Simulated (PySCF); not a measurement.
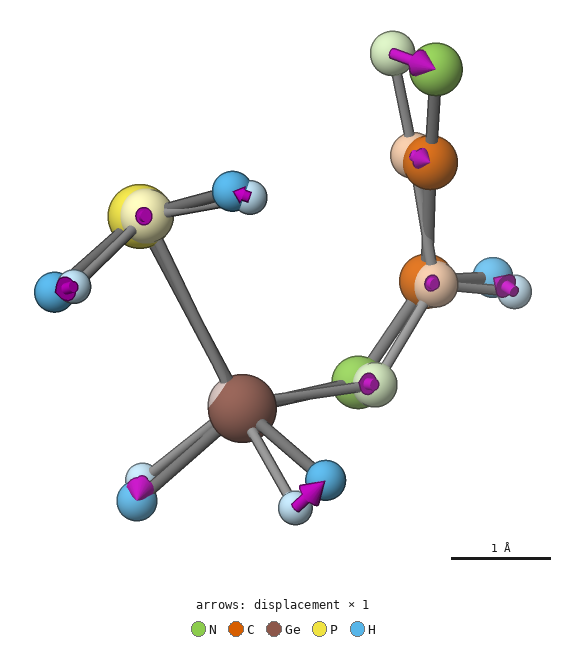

This is a relaxation of C₂H₅GeN₂P. The starting structure is drawn faded, the final one solid; purple arrows show the displacements, at their true length. The two geometries are superimposed by the best rigid fit.

A ball-and-stick model, seen from a free direction.

The start comes from GFN2-xTB. Its atoms were then displaced at random by about 0.01 Å.

Level of theory: PySCF, PBE0-D3(BJ)/def2-SVP geometry optimisation, gas phase. 

Question: Describe the change and its energy.

Answer: The energy falls by 5.04 kcal/mol in 14 geometry steps. The atom that moves furthest after the best rigid fit is an N atom (0.59 Å). Largest moves by element: N 0.59 Å, H 0.45 Å, C 0.25 Å, P 0.18 Å, Ge 0.07 Å. Some distances before and after: H–P 1.379 → 1.426 Å, Ge–H 1.497 → 1.540 Å, C–N 1.229 → 1.263 Å, C–C 1.424 → 1.456 Å. Bond angles that change, for instance: H–Ge–H 104.5° → 110.5°, N–Ge–H 97.9° → 103.8°, P–Ge–H 120.7° → 115.4°. Among other motions, groups turn about Ge–N by about 25°. Cost: 2.2 min on 1 thread of Arm Neoverse V1 (shared host).
